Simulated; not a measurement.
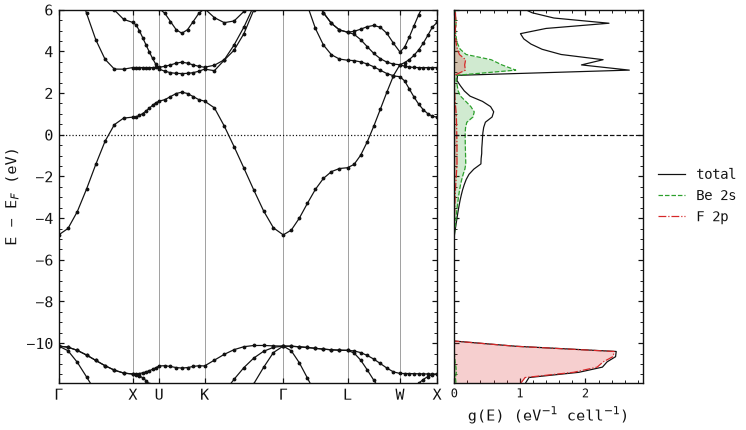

Source: calculation with the program.

Band structure and density of states. Energies are counted from the Fermi level. The path runs straight from each named point to the next. The partial curves are projected on Löwdin-orthogonalised atomic shells; they sum to less than the total at higher energies, where shells without a projector contribute.

**What lattice type does the k path imply?**

A face-centred cubic lattice: the path Γ–X–U–K–Γ–L–W–X runs through the special points of its Brillouin zone.

Input of the run:

```
crystal:
  lattice:
    - [0.0, 1.963707, 1.963707]
    - [1.963707, 0.0, 1.963707]
    - [1.963707, 1.963707, 0.0]
  atoms:
    - { symbol: Be, position: [0.0, 0.0, 0.0] }
    - { symbol: F, position: [0.5, 0.5, 0.5] }
  symmetry: { tolerance: 0.0003 }
kpoints:
  mp_grid: { grid: [15, 15, 15], shift: [0, 0, 0] }
  band_path:
    path:
      - [0.0, 0.0, 0.0]
      - [0.5, 0.0, 0.5]
      - [0.625, 0.25, 0.625]
      - [0.375, 0.375, 0.75]
      - [0.0, 0.0, 0.0]
      - [0.5, 0.5, 0.5]
      - [0.5, 0.25, 0.75]
      - [0.5, 0.0, 0.5]
    npoints: 8
magnetization:
  spin_polarized: false
scf:
  occupations: { method: fermi_dirac }
  lower_state_search: "off"
  max_iter: 200
hamiltonian:
  pseudopotentials: { kind: paw }
  xc: pbe
basis:
  ecutwfc: 420
  fft_grid_basis: typed
output:
  forces: true
  stress: true
  eigenvalues: true
  bader: true
  populations: true
  elf: true
  write_potential: true
  volumetric_format: npy
  dos:
    e_range: [-12, 8]
    de: 0.05
    projected: { site_lists: { Be: [Be], F: [F] } }
checkpoint:
  read: saved_state
```

**Does this material conduct, going by its bands?**

A metal: 1 band crosses the Fermi level along this path.

**What is the density of states at the Fermi level?**

The density of states at the Fermi level is about 0.43 per eV and cell (mean within 0.25 eV), or 0.22 per atom.

**On which lines of the path do bands cross the Fermi level?**

Bands cross the Fermi level on Γ–X, K–Γ and L–W, and not on X–U, U–K, Γ–L and W–X.

The structure was built from a prototype or by substitution, so it need not be a known phase. The electron count is odd and the run has no spin polarisation, so a magnetic state may lie lower. The cell is at 44 GPa in this functional.

The run behind this (2 atoms in its input) took 7.4 s of wall time on one thread (processor not recorded). The program was a development build.
